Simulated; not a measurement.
## Run report: HfN$_{2}$H$_{5}$ClF$_{2}$, molecular dynamics (part 1 of 3)

System: HfN$_{2}$H$_{5}$ClF$_{2}$.
Method: RKS PBE/def2-SVP.

It belongs to a series of runs on one base structure; here: dynamics from the highest image of the converged band. Figures and captions count atoms from 1; the log counts them from 0 in places.

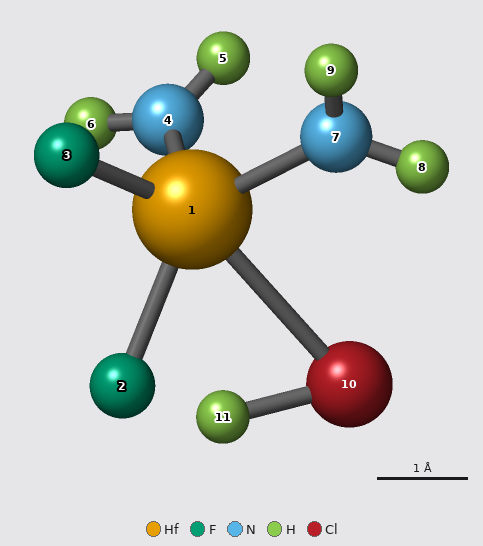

Fig. 1: The structure as given in the input (ball-and-stick view, seen at a tilt; atoms are numbered from 1 in the order of the input). Sticks mark near contacts. Bond lengths as drawn: Cl–H 1.50 Å, Cl–Hf 2.76 Å, F–Hf 1.93 to 2.13 Å, Hf–N 2.03 Å and H–N 1.03 Å.

## The input
```yaml
crystal:
  periodic: [false, false, false]
  atoms:
    - { symbol: Hf, position_ang: [-0.363201, -0.006434, 0.103078] }
    - { symbol: F, position_ang: [-0.033776, 0.3998, 2.167391] }
    - { symbol: F, position_ang: [1.517321, -0.163126, -0.280102] }
    - { symbol: "N", position_ang: [-0.967295, 1.654716, -0.887549] }
    - { symbol: H, position_ang: [-1.630693, 1.714099, -1.667003] }
    - { symbol: H, position_ang: [-0.566084, 2.588112, -0.731352] }
    - { symbol: "N", position_ang: [-1.083554, -1.607528, -0.915541] }
    - { symbol: H, position_ang: [-1.951315, -2.116741, -0.71635] }
    - { symbol: H, position_ang: [-0.554202, -2.120494, -1.631268] }
    - { symbol: Cl, position_ang: [-2.513549, -0.418958, 1.781908] }
    - { symbol: H, position_ang: [-1.217851, 0.076553, 2.34939] }
basis:
  gaussian: { orbitals: def2-SVP }
hamiltonian:
  xc: pbe
md:
  timestep: 0.5
  n_steps: 200
  ensemble: nve
  temperature: 300.0
  initial_velocities: maxwell_boltzmann
  seed: 10458
```

Run on 4 threads of Arm Neoverse V1, 24 GiB of memory available, shared host.

Run as:
```bash
dft run input.yaml --threads 4 --pin off --max-ram 5120MiB --backend cpu --events-out ev --progress --plain --runs-dir out
```

## The program's output
```
Engine: dft, aarch64-unknown-linux-gnu
Functional definition: PBE
  parameter kappa = 0.804
  parameter beta = 0.06672455060314922
  exchange = pbe_x(kappa = kappa, mu = beta*pi^2/3)
  correlation = pbe_c(beta = beta)
1439 factors; their error is unknown
mean field evaluation 1: about -22288.1476 eV, gradient 1.0e2 eV
mean field evaluation 2: about -22147.4254 eV, gradient 2.5e2 eV
mean field evaluation 4: about -22307.1696 eV, gradient 2.0e1 eV
mean field evaluation 8: about -22308.0299 eV, gradient 5.1e-1 eV
mean field evaluation 16: about -22307.9266 eV, gradient 1.5e-3 eV
mean field -22307.92656568 eV, -819.8011804330 hartree, gradient 5.0e-5 eV, S^2 0.000000; 0 other end points of the search recorded, 0 dependent functions left out
the calculation of the forces begins
reference -22307.92664858 eV, -819.8011834796 hartree; 33, 33 occupied and 98, 98 virtual orbitals, 1439 factors
md step     0: t =     0.00 fs  T =   300.0 K  F+E_penalty+E_count = -22307.92656568 eV  E_kin = 0.349002 eV  conserved = -22307.57756368 eV  (31 SCF iters)
these checks for a lower state are left out or cut short: starts, cluster_reference, orbital_swaps, neighbouring_geometries, increment
1439 factors; their error is unknown
mean field -22307.92166971 eV, -819.8010005094 hartree, gradient 1.7e-5 eV, S^2 0.000000; 0 other end points of the search recorded, 0 dependent functions left out
the calculation of the forces begins
reference -22307.92175259 eV, -819.8010035553 hartree; 33, 33 occupied and 98, 98 virtual orbitals, 1439 factors
md step     1: t =     0.50 fs  T =   295.9 K  F+E_penalty+E_count = -22307.92166971 eV  E_kin = 0.344203 eV  conserved = -22307.57746645 eV  (31 SCF iters)
[... from here on the SCF iterations and repeated set-up lines of each step are left out, up to the last step ...]
md step     2: t =     1.00 fs  T =   284.7 K  F+E_penalty+E_count = -22307.90843486 eV  E_kin = 0.331212 eV  conserved = -22307.57722314 eV  (32 SCF iters)
md step     3: t =     1.50 fs  T =   269.7 K  F+E_penalty+E_count = -22307.89066338 eV  E_kin = 0.313729 eV  conserved = -22307.57693431 eV  (31 SCF iters)
md step     4: t =     2.00 fs  T =   254.6 K  F+E_penalty+E_count = -22307.87290066 eV  E_kin = 0.296199 eV  conserved = -22307.57670194 eV  (31 SCF iters)
md step     5: t =     2.50 fs  T =   242.6 K  F+E_penalty+E_count = -22307.85882275 eV  E_kin = 0.282225 eV  conserved = -22307.57659789 eV  (31 SCF iters)
md step     6: t =     3.00 fs  T =   235.1 K  F+E_penalty+E_count = -22307.85008997 eV  E_kin = 0.273443 eV  conserved = -22307.57664659 eV  (32 SCF iters)
md step     7: t =     3.50 fs  T =   231.3 K  F+E_penalty+E_count = -22307.84595414 eV  E_kin = 0.269132 eV  conserved = -22307.57682200 eV  (31 SCF iters)
md step     8: t =     4.00 fs  T =   229.2 K  F+E_penalty+E_count = -22307.84367333 eV  E_kin = 0.266617 eV  conserved = -22307.57705660 eV  (32 SCF iters)
md step     9: t =     4.50 fs  T =   225.5 K  F+E_penalty+E_count = -22307.83959529 eV  E_kin = 0.262337 eV  conserved = -22307.57725823 eV  (31 SCF iters)
md step    10: t =     5.00 fs  T =   217.7 K  F+E_penalty+E_count = -22307.83062675 eV  E_kin = 0.253292 eV  conserved = -22307.57733512 eV  (31 SCF iters)
md step    11: t =     5.50 fs  T =   205.0 K  F+E_penalty+E_count = -22307.81566677 eV  E_kin = 0.238436 eV  conserved = -22307.57723100 eV  (32 SCF iters)
md step    12: t =     6.00 fs  T =   188.7 K  F+E_penalty+E_count = -22307.79644397 eV  E_kin = 0.219481 eV  conserved = -22307.57696251 eV  (31 SCF iters)
md step    13: t =     6.50 fs  T =   172.4 K  F+E_penalty+E_count = -22307.77719831 eV  E_kin = 0.200563 eV  conserved = -22307.57663514 eV  (31 SCF iters)
md step    14: t =     7.00 fs  T =   160.4 K  F+E_penalty+E_count = -22307.76301687 eV  E_kin = 0.186610 eV  conserved = -22307.57640637 eV  (32 SCF iters)
md step    15: t =     7.50 fs  T =   155.6 K  F+E_penalty+E_count = -22307.75741539 eV  E_kin = 0.181014 eV  conserved = -22307.57640094 eV  (31 SCF iters)
md step    16: t =     8.00 fs  T =   158.0 K  F+E_penalty+E_count = -22307.76045675 eV  E_kin = 0.183828 eV  conserved = -22307.57662893 eV  (31 SCF iters)
md step    17: t =     8.50 fs  T =   164.7 K  F+E_penalty+E_count = -22307.76860494 eV  E_kin = 0.191629 eV  conserved = -22307.57697619 eV  (31 SCF iters)
md step    18: t =     9.00 fs  T =   171.2 K  F+E_penalty+E_count = -22307.77645284 eV  E_kin = 0.199177 eV  conserved = -22307.57727572 eV  (32 SCF iters)
md step    19: t =     9.50 fs  T =   173.5 K  F+E_penalty+E_count = -22307.77926604 eV  E_kin = 0.201862 eV  conserved = -22307.57740382 eV  (52 SCF iters)
md step    20: t =    10.00 fs  T =   169.8 K  F+E_penalty+E_count = -22307.77491602 eV  E_kin = 0.197584 eV  conserved = -22307.57733188 eV  (32 SCF iters)
md step    21: t =    10.50 fs  T =   161.0 K  F+E_penalty+E_count = -22307.76438054 eV  E_kin = 0.187262 eV  conserved = -22307.57711856 eV  (31 SCF iters)
md step    22: t =    11.00 fs  T =   149.6 K  F+E_penalty+E_count = -22307.75088694 eV  E_kin = 0.174021 eV  conserved = -22307.57686555 eV  (32 SCF iters)
md step    23: t =    11.50 fs  T =   139.0 K  F+E_penalty+E_count = -22307.73834816 eV  E_kin = 0.161678 eV  conserved = -22307.57667042 eV  (32 SCF iters)
md step    24: t =    12.00 fs  T =   131.7 K  F+E_penalty+E_count = -22307.72982639 eV  E_kin = 0.153232 eV  conserved = -22307.57659463 eV  (32 SCF iters)
md step    25: t =    12.50 fs  T =   128.8 K  F+E_penalty+E_count = -22307.72653704 eV  E_kin = 0.149884 eV  conserved = -22307.57665291 eV  (32 SCF iters)
md step    26: t =    13.00 fs  T =   129.6 K  F+E_penalty+E_count = -22307.72758959 eV  E_kin = 0.150772 eV  conserved = -22307.57681770 eV  (31 SCF iters)
md step    27: t =    13.50 fs  T =   131.9 K  F+E_penalty+E_count = -22307.73041674 eV  E_kin = 0.153387 eV  conserved = -22307.57703003 eV  (32 SCF iters)
md step    28: t =    14.00 fs  T =   132.8 K  F+E_penalty+E_count = -22307.73171981 eV  E_kin = 0.154507 eV  conserved = -22307.57721268 eV  (32 SCF iters)
md step    29: t =    14.50 fs  T =   130.2 K  F+E_penalty+E_count = -22307.72870588 eV  E_kin = 0.151418 eV  conserved = -22307.57728738 eV  (31 SCF iters)
md step    30: t =    15.00 fs  T =   123.0 K  F+E_penalty+E_count = -22307.72031569 eV  E_kin = 0.143114 eV  conserved = -22307.57720204 eV  (32 SCF iters)
md step    31: t =    15.50 fs  T =   112.6 K  F+E_penalty+E_count = -22307.70800355 eV  E_kin = 0.131040 eV  conserved = -22307.57696357 eV  (32 SCF iters)
md step    32: t =    16.00 fs  T =   102.2 K  F+E_penalty+E_count = -22307.69557115 eV  E_kin = 0.118914 eV  conserved = -22307.57665675 eV  (31 SCF iters)
md step    33: t =    16.50 fs  T =    95.8 K  F+E_penalty+E_count = -22307.68781456 eV  E_kin = 0.111395 eV  conserved = -22307.57642001 eV  (31 SCF iters)
md step    34: t =    17.00 fs  T =    96.3 K  F+E_penalty+E_count = -22307.68839852 eV  E_kin = 0.112026 eV  conserved = -22307.57637274 eV  (31 SCF iters)
md step    35: t =    17.50 fs  T =   104.4 K  F+E_penalty+E_count = -22307.69804973 eV  E_kin = 0.121509 eV  conserved = -22307.57654036 eV  (31 SCF iters)
md step    36: t =    18.00 fs  T =   118.1 K  F+E_penalty+E_count = -22307.71418017 eV  E_kin = 0.137344 eV  conserved = -22307.57683568 eV  (31 SCF iters)
md step    37: t =    18.50 fs  T =   133.3 K  F+E_penalty+E_count = -22307.73220731 eV  E_kin = 0.155093 eV  conserved = -22307.57711435 eV  (31 SCF iters)
md step    38: t =    19.00 fs  T =   146.6 K  F+E_penalty+E_count = -22307.74775344 eV  E_kin = 0.170494 eV  conserved = -22307.57725913 eV  (31 SCF iters)
md step    39: t =    19.50 fs  T =   155.8 K  F+E_penalty+E_count = -22307.75846982 eV  E_kin = 0.181238 eV  conserved = -22307.57723211 eV  (32 SCF iters)
md step    40: t =    20.00 fs  T =   161.3 K  F+E_penalty+E_count = -22307.76466640 eV  E_kin = 0.187591 eV  conserved = -22307.57707519 eV  (31 SCF iters)
md step    41: t =    20.50 fs  T =   164.9 K  F+E_penalty+E_count = -22307.76870713 eV  E_kin = 0.191833 eV  conserved = -22307.57687442 eV  (31 SCF iters)
md step    42: t =    21.00 fs  T =   169.3 K  F+E_penalty+E_count = -22307.77369159 eV  E_kin = 0.196975 eV  conserved = -22307.57671685 eV  (32 SCF iters)
md step    43: t =    21.50 fs  T =   176.6 K  F+E_penalty+E_count = -22307.78208431 eV  E_kin = 0.205424 eV  conserved = -22307.57666057 eV  (32 SCF iters)
md step    44: t =    22.00 fs  T =   187.4 K  F+E_penalty+E_count = -22307.79477903 eV  E_kin = 0.218056 eV  conserved = -22307.57672283 eV  (32 SCF iters)
md step    45: t =    22.50 fs  T =   201.1 K  F+E_penalty+E_count = -22307.81080436 eV  E_kin = 0.233921 eV  conserved = -22307.57688304 eV  (30 SCF iters)
md step    46: t =    23.00 fs  T =   215.4 K  F+E_penalty+E_count = -22307.82764082 eV  E_kin = 0.250548 eV  conserved = -22307.57709266 eV  (31 SCF iters)
md step    47: t =    23.50 fs  T =   227.5 K  F+E_penalty+E_count = -22307.84200219 eV  E_kin = 0.264717 eV  conserved = -22307.57728527 eV  (31 SCF iters)
md step    48: t =    24.00 fs  T =   235.1 K  F+E_penalty+E_count = -22307.85090053 eV  E_kin = 0.273510 eV  conserved = -22307.57739054 eV  (31 SCF iters)
md step    49: t =    24.50 fs  T =   236.7 K  F+E_penalty+E_count = -22307.85275462 eV  E_kin = 0.275399 eV  conserved = -22307.57735583 eV  (31 SCF iters)
md step    50: t =    25.00 fs  T =   233.0 K  F+E_penalty+E_count = -22307.84818363 eV  E_kin = 0.271007 eV  conserved = -22307.57717622 eV  (31 SCF iters)
md step    51: t =    25.50 fs  T =   226.2 K  F+E_penalty+E_count = -22307.84003925 eV  E_kin = 0.263125 eV  conserved = -22307.57691399 eV  (31 SCF iters)
md step    52: t =    26.00 fs  T =   219.8 K  F+E_penalty+E_count = -22307.83240588 eV  E_kin = 0.255721 eV  conserved = -22307.57668484 eV  (30 SCF iters)
md step    53: t =    26.50 fs  T =   216.8 K  F+E_penalty+E_count = -22307.82882033 eV  E_kin = 0.252220 eV  conserved = -22307.57660043 eV  (53 SCF iters)
md step    54: t =    27.00 fs  T =   218.2 K  F+E_penalty+E_count = -22307.83058447 eV  E_kin = 0.253885 eV  conserved = -22307.57669995 eV  (31 SCF iters)
md step    55: t =    27.50 fs  T =   222.9 K  F+E_penalty+E_count = -22307.83618729 eV  E_kin = 0.259266 eV  conserved = -22307.57692163 eV  (31 SCF iters)
md step    56: t =    28.00 fs  T =   227.9 K  F+E_penalty+E_count = -22307.84223927 eV  E_kin = 0.265097 eV  conserved = -22307.57714202 eV  (32 SCF iters)
md step    57: t =    28.50 fs  T =   230.5 K  F+E_penalty+E_count = -22307.84534400 eV  E_kin = 0.268093 eV  conserved = -22307.57725068 eV  (31 SCF iters)
md step    58: t =    29.00 fs  T =   229.2 K  F+E_penalty+E_count = -22307.84379272 eV  E_kin = 0.266585 eV  conserved = -22307.57720746 eV  (31 SCF iters)
md step    59: t =    29.50 fs  T =   224.5 K  F+E_penalty+E_count = -22307.83821404 eV  E_kin = 0.261165 eV  conserved = -22307.57704949 eV  (32 SCF iters)
md step    60: t =    30.00 fs  T =   218.5 K  F+E_penalty+E_count = -22307.83103822 eV  E_kin = 0.254180 eV  conserved = -22307.57685793 eV  (32 SCF iters)
md step    61: t =    30.50 fs  T =   213.7 K  F+E_penalty+E_count = -22307.82526105 eV  E_kin = 0.248549 eV  conserved = -22307.57671222 eV  (32 SCF iters)
md step    62: t =    31.00 fs  T =   211.9 K  F+E_penalty+E_count = -22307.82319918 eV  E_kin = 0.246540 eV  conserved = -22307.57665942 eV  (31 SCF iters)
md step    63: t =    31.50 fs  T =   214.1 K  F+E_penalty+E_count = -22307.82572581 eV  E_kin = 0.249019 eV  conserved = -22307.57670693 eV  (32 SCF iters)
md step    64: t =    32.00 fs  T =   219.4 K  F+E_penalty+E_count = -22307.83211942 eV  E_kin = 0.255286 eV  conserved = -22307.57683299 eV  (32 SCF iters)
md step    65: t =    32.50 fs  T =   226.4 K  F+E_penalty+E_count = -22307.84039256 eV  E_kin = 0.263394 eV  conserved = -22307.57699886 eV  (30 SCF iters)
md step    66: t =    33.00 fs  T =   232.7 K  F+E_penalty+E_count = -22307.84791347 eV  E_kin = 0.270757 eV  conserved = -22307.57715656 eV  (31 SCF iters)
md step    67: t =    33.50 fs  T =   236.3 K  F+E_penalty+E_count = -22307.85218637 eV  E_kin = 0.274932 eV  conserved = -22307.57725435 eV  (32 SCF iters)
md step    68: t =    34.00 fs  T =   235.9 K  F+E_penalty+E_count = -22307.85166842 eV  E_kin = 0.274417 eV  conserved = -22307.57725149 eV  (31 SCF iters)
md step    69: t =    34.50 fs  T =   231.4 K  F+E_penalty+E_count = -22307.84638945 eV  E_kin = 0.269249 eV  conserved = -22307.57714050 eV  (31 SCF iters)
md step    70: t =    35.00 fs  T =   224.4 K  F+E_penalty+E_count = -22307.83803480 eV  E_kin = 0.261070 eV  conserved = -22307.57696498 eV  (31 SCF iters)
md step    71: t =    35.50 fs  T =   217.0 K  F+E_penalty+E_count = -22307.82924807 eV  E_kin = 0.252437 eV  conserved = -22307.57681128 eV  (31 SCF iters)
md step    72: t =    36.00 fs  T =   211.1 K  F+E_penalty+E_count = -22307.82232025 eV  E_kin = 0.245558 eV  conserved = -22307.57676247 eV  (30 SCF iters)
md step    73: t =    36.50 fs  T =   207.3 K  F+E_penalty+E_count = -22307.81794779 eV  E_kin = 0.241104 eV  conserved = -22307.57684426 eV  (31 SCF iters)
md step    74: t =    37.00 fs  T =   204.5 K  F+E_penalty+E_count = -22307.81486439 eV  E_kin = 0.237861 eV  conserved = -22307.57700301 eV  (31 SCF iters)
md step    75: t =    37.50 fs  T =   200.7 K  F+E_penalty+E_count = -22307.81065203 eV  E_kin = 0.233513 eV  conserved = -22307.57713901 eV  (31 SCF iters)
md step    76: t =    38.00 fs  T =   194.3 K  F+E_penalty+E_count = -22307.80323645 eV  E_kin = 0.226066 eV  conserved = -22307.57717039 eV  (31 SCF iters)
md step    77: t =    38.50 fs  T =   184.9 K  F+E_penalty+E_count = -22307.79213554 eV  E_kin = 0.215058 eV  conserved = -22307.57707725 eV  (31 SCF iters)
md step    78: t =    39.00 fs  T =   173.5 K  F+E_penalty+E_count = -22307.77878320 eV  E_kin = 0.201880 eV  conserved = -22307.57690292 eV  (31 SCF iters)
md step    79: t =    39.50 fs  T =   162.6 K  F+E_penalty+E_count = -22307.76588747 eV  E_kin = 0.189166 eV  conserved = -22307.57672105 eV  (32 SCF iters)
md step    80: t =    40.00 fs  T =   154.5 K  F+E_penalty+E_count = -22307.75630503 eV  E_kin = 0.179709 eV  conserved = -22307.57659636 eV  (31 SCF iters)
md step    81: t =    40.50 fs  T =   150.8 K  F+E_penalty+E_count = -22307.75202791 eV  E_kin = 0.175466 eV  conserved = -22307.57656151 eV  (31 SCF iters)
md step    82: t =    41.00 fs  T =   152.2 K  F+E_penalty+E_count = -22307.75364515 eV  E_kin = 0.177028 eV  conserved = -22307.57661681 eV  (31 SCF iters)
md step    83: t =    41.50 fs  T =   157.8 K  F+E_penalty+E_count = -22307.76031355 eV  E_kin = 0.183573 eV  conserved = -22307.57674091 eV  (31 SCF iters)
md step    84: t =    42.00 fs  T =   166.1 K  F+E_penalty+E_count = -22307.77008983 eV  E_kin = 0.193190 eV  conserved = -22307.57690011 eV  (31 SCF iters)
md step    85: t =    42.50 fs  T =   174.9 K  F+E_penalty+E_count = -22307.78047921 eV  E_kin = 0.203427 eV  conserved = -22307.57705242 eV  (31 SCF iters)
md step    86: t =    43.00 fs  T =   182.2 K  F+E_penalty+E_count = -22307.78911998 eV  E_kin = 0.211968 eV  conserved = -22307.57715185 eV  (31 SCF iters)
md step    87: t =    43.50 fs  T =   186.8 K  F+E_penalty+E_count = -22307.79450883 eV  E_kin = 0.217347 eV  conserved = -22307.57716177 eV  (51 SCF iters)
md step    88: t =    44.00 fs  T =   188.7 K  F+E_penalty+E_count = -22307.79654834 eV  E_kin = 0.219472 eV  conserved = -22307.57707671 eV  (31 SCF iters)
```

Timing: the PBE/def2-SVP dynamics run behind this (11 atoms in its input) took 6.1 min (wall time) on 4 threads of Arm Neoverse V1. The machine was shared, and the program was a development build.
